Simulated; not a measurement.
# HgH2 (model cell, started as rutile): from the cell to its phonons

Task: relax HgH2 (model cell, started as rutile), then find its harmonic phonons.

Method: DFT PBE, scalar-relativistic, plane waves, PAW.

The structure was built from a prototype and need not be the compound's stable phase.

**1. The starting structure**

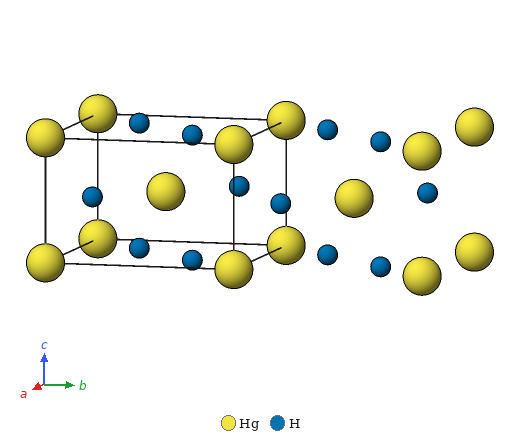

The cell as given, slightly off an axis (mercury yellow, hydrogen blue). 1×2×1 cells are drawn. Some periodic images of atoms are drawn too.

**2. Rough relaxation**

The start is far from rest, so a relaxation with loose tolerances brings it close first.

The input, input.yaml:

```yaml
crystal:
  lattice:
    - [5.6386, 0.0, 0.0]
    - [0.0, 5.6386, 0.0]
    - [0.0, 0.0, 3.6369]
  atoms:
    - { symbol: Hg, position: [0.0, 0.0, 0.0] }
    - { symbol: Hg, position: [0.5, 0.5, 0.5] }
    - { symbol: H, position: [0.305, 0.305, 0.0] }
    - { symbol: H, position: [0.695, 0.695, 0.0] }
    - { symbol: H, position: [0.805, 0.195, 0.5] }
    - { symbol: H, position: [0.195, 0.805, 0.5] }
kpoints:
  mp_grid: { grid: [4, 4, 6] }
hamiltonian:
  xc: pbe
scf:
  occupations: { method: gaussian, width: 0.1 }
output:
  forces: true
  stress: true
  eigenvalues: true
relax:
  adjacent_minimum: "off"
  f_tol: 0.05
  max_steps: 80
  cell: { stress_tol: 0.5 }
```

Run with:

```console
> dft run input.yaml --threads 8 --pin off --max-ram 14336MiB --backend cpu --events-out ev --progress --plain --runs-dir out
```

Numbers of over 12 decimals in the logs are rounded to 6 here.

The log of the run:

```text
The last accepted step is kept in <dir> (removed where the run ends without a failure and the disk answers)
Engine: dft, aarch64-unknown-linux-gnu
Pseudopotentials: kind: paw
Pseudopotential: Hg, paw, valence charge 20, recommended cutoff 420 eV (normal), Hg.paw
Pseudopotential: H, paw, valence charge 1, recommended cutoff 420 eV (normal), H.paw
Functional definition: PBE
  parameter kappa = 0.804
[...]
cell:  # Å, volume = 109.9731 Å³
    - [5.312435, 0, 0.0]
    - [0, 5.312435, 0.0]
    - [0.0, 0.0, 3.896720]
  atoms:
    - { symbol: Hg, position: [-4.1020193569959654e-19, 8.332226818898028e-19, 0.0] }
    - { symbol: Hg, position: [0.500000, 0.500000, 0.500000] }
    - { symbol: H, position: [0.221085, 0.221085, 0.0] }
    - { symbol: H, position: [0.778915, 0.778915, 0.0] }
    - { symbol: H, position: [0.721085, 0.278915, 0.500000] }
    - { symbol: H, position: [0.278915, 0.721085, 0.500000] }
[key lines of the parts left out:]
SCF converged after 4 iterations
Free energy (F): -27688.637070 eV
Fermi energy:    4.011514 eV
P = ⅓ Tr σ = 0.2531 GPa (2.531 kbar)
```

The job ended after 6.4 s (8 threads of Arm Neoverse V2, shared host; peak memory 0.48 GiB).

Relaxation path:

```csv
step,energy less that of the first step (eV),largest force component (eV/Å),pressure (GPa),volume (Å³)
1,0.0000,0.0355,-9.56,115.63
2,-0.8448,0.0234,-9.14,101.61
3,-1.5444,0.0266,-6.91,88.24
4,-1.9374,0.1697,-1.32,75.51
5,-2.2191,0.3674,6.29,67.66
6,-2.4328,0.2576,14.54,67.41
7,-3.0340,0.0162,5.11,78.61
8,-3.2004,0.4522,4.74,89.02
9,-3.2972,0.3966,-1.58,102.98
10,-3.3606,0.0268,0.25,109.97
11*,-3.3595,0.0268,0.25,109.97
```

Relaxation steps marked * repeat the geometry before them on a plane-wave basis chosen anew for their cell, so energy and pressure can jump there.

The run keeps the 16 symmetry operations that it works with, so distortions that break them were not tested.

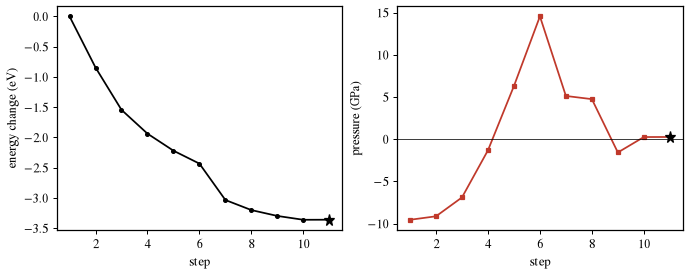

Energy and pressure along the relaxation. Stars mark steps on a basis chosen anew.

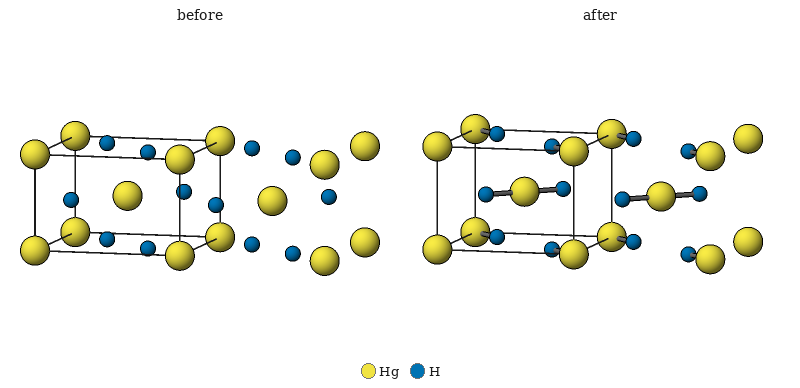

The structure before and after the relaxation, drawn at the same scale. Bonds to atoms that aren't drawn are left out.

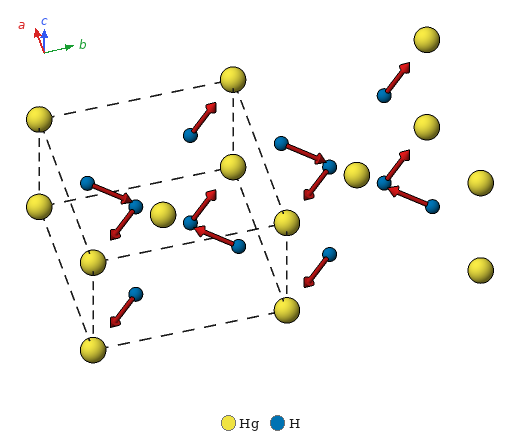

Displacements in the relaxation, exaggerated, measured against the changing cell; the longest in the cell stands for 0.63 Å. 1×2×1 cells are drawn. Some periodic images of atoms are drawn too.

```csv
"conventional cell, symmetrised",before,after,change
a (Å),5.639,5.312,-5.8 %
b (Å),5.639,5.312,-5.8 %
c (Å),3.637,3.897,+7.1 %
volume (Å³/atom),19.27,18.33,-4.9 %
```

The atoms that moved most (Å, as changes of fractional coordinates times the final cell):

```csv
atom,dx,dy,dz,length
H5,-0.446,0.446,0.000,0.630
H3,-0.446,-0.446,0.000,0.630
H6,0.446,-0.446,0.000,0.630
H4,0.446,0.446,0.000,0.630
```

The relaxed structure:

```cif
data_structure
_symmetry_space_group_name_H-M 'P 1'
_symmetry_Int_Tables_number 1
_cell_length_a 5.3124
_cell_length_b 5.3124
_cell_length_c 3.8967
_cell_angle_alpha 90.000
_cell_angle_beta 90.000
_cell_angle_gamma 90.000
_cell_volume 109.97
loop_
_atom_site_label
_atom_site_type_symbol
_atom_site_fract_x
_atom_site_fract_y
_atom_site_fract_z
_atom_site_occupancy
Hg1 Hg 0.00000 0.00000 0.00000 1
Hg2 Hg 0.50000 0.50000 0.50000 1
H3 H 0.22109 0.22109 0.00000 1
H4 H 0.77891 0.77891 0.00000 1
H5 H 0.72109 0.27891 0.50000 1
H6 H 0.27891 0.72109 0.50000 1
```

A gap read on the k-mesh alone can miss the band edges.

This step gave:

| Property | Result |
| --- | --- |
| pressure | 0.2531 GPa |
| gap on the k-mesh | 2.857 eV |
| volume per atom | 18.33 Å³ |
| direct gap on mesh | 3.531 eV |

In this step the volume went from 19.27 to 18.33 Å³/atom.

**3. Bringing the structure to rest**

The cell and atoms are relaxed, since residual forces and stress would shift the frequencies.

The input, input.yaml:

```yaml
crystal:
  lattice:
    - [5.3124352146, 0.0, 0.0]
    - [0.0, 5.3124352146, 0.0]
    - [0.0, 0.0, 3.8967195458]
  atoms:
    - { symbol: Hg, position: [0.0, 0.0, 0.0] }
    - { symbol: Hg, position: [0.5, 0.5, 0.5] }
    - { symbol: H, position: [0.2210854776, 0.2210854776, 0.0] }
    - { symbol: H, position: [0.7789145224, 0.7789145224, 0.0] }
    - { symbol: H, position: [0.7210854776, 0.2789145224, 0.5] }
    - { symbol: H, position: [0.2789145224, 0.7210854776, 0.5] }
kpoints:
  mp_grid: { grid: [4, 4, 6] }
hamiltonian:
  xc: pbe
scf:
  occupations: { method: gaussian, width: 0.02 }
output:
  forces: true
  stress: true
  eigenvalues: true
relax:
  adjacent_minimum: "off"
  f_tol: 0.005
  max_steps: 80
  cell: { stress_tol: 0.05 }
```

The log of the run:

```text
[...]
Crystal: 6 atoms, lattice volume = 109.973 Å³
Basis set: ecut = 420 eV, 2125 PW (Γ), exchange–correlation on 72×72×54 points (8 copies of the dense FFT grid, shifted against one another)
Bands: 28, of which v1, the nominal top of the filled ones, is band 22 counted from 1 (21 counted from 0)
Symmetry: 16 space group operations
[...]
k-points: 24 of 96
[...]
cell:  # Å, volume = 113.3124 Å³
    - [5.379739, 0.0, 0.0]
    - [0, 5.379739, 0.0]
    - [0.0, 0.0, 3.915209]
  atoms:
    - { symbol: Hg, position: [-1.0884672194585504e-19, 0, 0.0] }
    - { symbol: Hg, position: [0.5, 0.5, 0.500000] }
    - { symbol: H, position: [0.218644, 0.218644, 0.0] }
    - { symbol: H, position: [0.781356, 0.781356, 0.0] }
    - { symbol: H, position: [0.718644, 0.281356, 0.500000] }
    - { symbol: H, position: [0.281356, 0.718644, 0.500000] }
[key lines of the parts left out:]
SCF converged after 6 iterations
Free energy (F): -27688.638737 eV
Fermi energy:    3.731784 eV
P = ⅓ Tr σ = -0.0035 GPa (-0.035 kbar)
```

Wall time 2.6 s (8 threads); peak memory 0.48 GiB.

The steps of the relaxation:

```csv
step,energy less that of the first step (eV),largest force component (eV/Å),pressure (GPa),volume (Å³)
1,0.0000,0.0268,0.25,109.97
2,-0.0003,0.0078,0.04,111.25
3,0.0000,0.0090,-0.02,112.58
4,0.0003,0.0014,-0.01,113.31
5*,-0.0017,0.0015,0.00,113.31
```

Relaxation steps marked * repeat the geometry before them on a plane-wave basis chosen anew for their cell, so energy and pressure can jump there.

Forces are held to the 16 operations that the run works with; a distortion that breaks them can't arise in this run.

```csv
"conventional cell, symmetrised",before,after,change
a (Å),5.312,5.380,+1.3 %
b (Å),5.312,5.380,+1.3 %
c (Å),3.897,3.915,+0.5 %
volume (Å³/atom),18.33,18.89,+3.0 %
```

The atoms that moved most (Å, as changes of fractional coordinates times the final cell):

```csv
atom,dx,dy,dz,length
H4,0.013,0.013,0.000,0.019
H3,-0.013,-0.013,0.000,0.019
H6,0.013,-0.013,0.000,0.019
H5,-0.013,0.013,0.000,0.019
```

The relaxed structure:

```cif
data_structure
_symmetry_space_group_name_H-M 'P 1'
_symmetry_Int_Tables_number 1
_cell_length_a 5.3797
_cell_length_b 5.3797
_cell_length_c 3.9152
_cell_angle_alpha 90.000
_cell_angle_beta 90.000
_cell_angle_gamma 90.000
_cell_volume 113.31
loop_
_atom_site_label
_atom_site_type_symbol
_atom_site_fract_x
_atom_site_fract_y
_atom_site_fract_z
_atom_site_occupancy
Hg1 Hg 0.00000 0.00000 0.00000 1
Hg2 Hg 0.50000 0.50000 0.50000 1
H3 H 0.21864 0.21864 0.00000 1
H4 H 0.78136 0.78136 0.00000 1
H5 H 0.71864 0.28136 0.50000 1
H6 H 0.28136 0.71864 0.50000 1
```

Numbers from this step:

| Quantity | Value |
| --- | --- |
| pressure | -0.003464 GPa |
| gap on the k-mesh | 2.981 eV |
| volume per atom | 18.89 Å³ |
| direct gap on mesh | 3.571 eV |

In this step the volume went from 18.33 to 18.89 Å³/atom.

**4. Relaxing to small forces for the phonons**

Phonons need a cell at rest on their own settings, so the relaxation is repeated with tight tolerances on forces and stress, using the mesh and the filling of the phonon run that follows.

The input, input.yaml:

```yaml
crystal:
  lattice:
    - [5.3797393539, 0.0, 0.0]
    - [0.0, 5.3797393539, 0.0]
    - [0.0, 0.0, 3.915209465]
  atoms:
    - { symbol: Hg, position: [0.0, 0.0, 0.0] }
    - { symbol: Hg, position: [0.5, 0.5, 0.5] }
    - { symbol: H, position: [0.2186441344, 0.2186441344, 0.0] }
    - { symbol: H, position: [0.7813558656, 0.7813558656, 0.0] }
    - { symbol: H, position: [0.7186441344, 0.2813558656, 0.5] }
    - { symbol: H, position: [0.2813558656, 0.7186441344, 0.5] }
kpoints:
  mp_grid: { grid: [4, 4, 6] }
hamiltonian:
  xc: pbe
scf:
  occupations: { method: fixed }
output:
  forces: true
  stress: true
  eigenvalues: true
  write_density: true
  write_potential: true
  elf: true
  volumetric_format: npy
relax:
  adjacent_minimum: "off"
  f_tol: 0.001
  max_steps: 60
  cell: { stress_tol: 0.01 }
```

The log of the run:

```text
[...]
Crystal: 6 atoms, lattice volume = 113.312 Å³
Basis set: ecut = 420 eV, 2181 PW (Γ), exchange–correlation on 72×72×54 points (8 copies of the dense FFT grid, shifted against one another)
Bands: 28, of which v1, the nominal top of the filled ones, is band 22 counted from 1 (21 counted from 0)
Symmetry: 16 space group operations
[...]
k-points: 24 of 96
[...]
cell:  # Å, volume = 113.2343 Å³
    - [5.404681, 0, 0]
    - [0, 5.404681, 0]
    - [0, 0, 3.876484]
  atoms:
    - { symbol: Hg, position: [0, 0, 0] }
    - { symbol: Hg, position: [0.5, 0.5, 0.5] }
    - { symbol: H, position: [0.217628, 0.217628, 0] }
    - { symbol: H, position: [0.782372, 0.782372, 0] }
    - { symbol: H, position: [0.717628, 0.282372, 0.5] }
    - { symbol: H, position: [0.282372, 0.717628, 0.5] }
[key lines of the parts left out:]
SCF converged after 6 iterations
Free energy (F): -27688.638805 eV
Fermi energy:    2.224803 eV
P = ⅓ Tr σ = -0.0048 GPa (-0.048 kbar)
```

It took 3.8 s on 8 threads; peak memory 0.48 GiB.

The steps of the relaxation:

```csv
step,energy less that of the first step (eV),largest force component (eV/Å),pressure (GPa),volume (Å³)
1,0.0000,0.0014,0.00,113.31
2,0.0000,0.0002,0.00,113.34
3,0.0000,0.0046,0.01,113.52
4,0.0000,0.0023,0.00,113.48
5,-0.0001,0.0006,-0.01,113.33
6,-0.0002,0.0007,-0.01,113.23
7*,-0.0001,0.0007,0.00,113.23
```

Relaxation steps marked * repeat the geometry before them on a plane-wave basis chosen anew for their cell, so energy and pressure can jump there.

The run keeps the 16 symmetry operations that it works with, so distortions that break them were not tested.

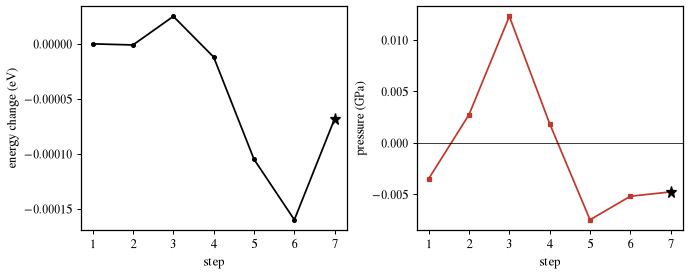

Energy and pressure along the relaxation. Stars mark steps on a basis chosen anew.

```csv
"conventional cell, symmetrised",before,after,change
a (Å),5.380,5.405,+0.5 %
b (Å),5.380,5.405,+0.5 %
c (Å),3.915,3.876,-1.0 %
volume (Å³/atom),18.89,18.87,-0.1 %
```

Numbers from this step:

```yaml
pressure: -0.004757 GPa
gap_on_the_k_mesh: 2.991 eV
volume_per_atom: 18.87 Å³
direct_gap_on_mesh: 3.556 eV
```

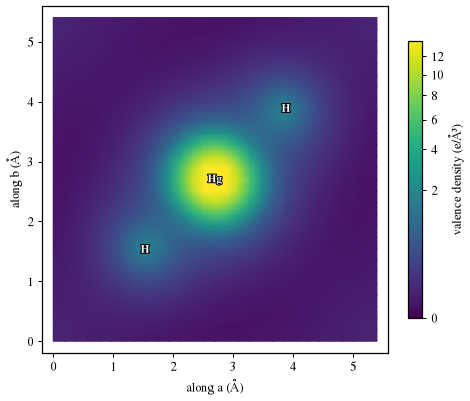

Valence density in the ab plane at fractional z = 0.000, with atoms of Hg and H within 0.2 Å of it. It is the smooth field of the valence electrons, not physical close to the nuclei. The map starts off the cell's origin, so that atoms lie inside it. The colour scale is stretched toward low values.

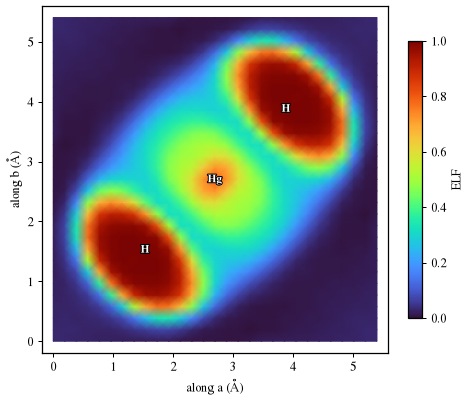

ELF in the ab plane at fractional z = 0.000, with atoms of Hg and H within 0.2 Å of it. It is the smooth field of the valence electrons, not physical close to the nuclei. The map starts off the cell's origin, so that atoms lie inside it.

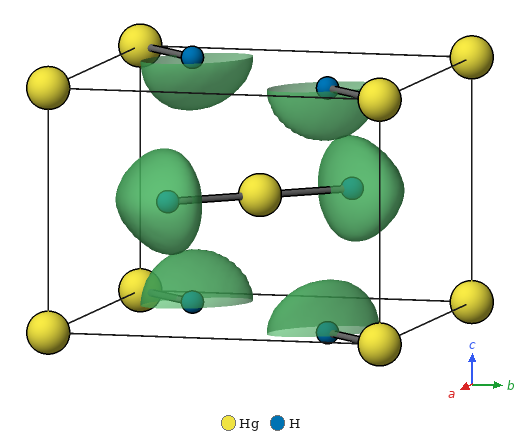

Surface of ELF = 0.85. Bonds to atoms that aren't drawn are left out.

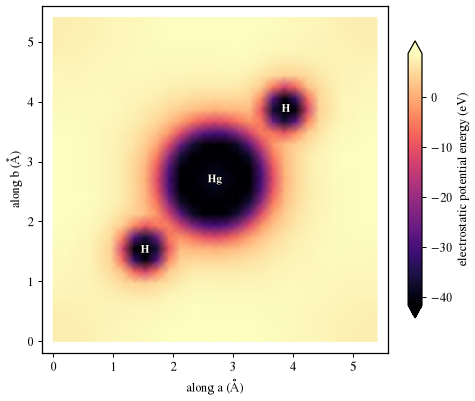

Electrostatic potential energy in the ab plane at fractional z = 0.000, with atoms of Hg and H within 0.2 Å of it. With pseudopotentials it is smooth inside the atoms' cores, unlike the true potential. The map starts off the cell's origin, so that atoms lie inside it.

The largest force component left is 0.70 meV/Å and the pressure is -0.005 GPa, within the tolerances set. The cell now holds 18.87 Å³/atom.

[end of part 1 of 2]

[Logs are printed without paths, hosts, clocks, repeated set-up lines and the standing remarks that a program may print on its own settings, such as how far it seeks lower states.]

[Hosts, paths, dates, database ids (printed as entryN), source tags and the programs' standing remarks are cut or masked in the printed files.]
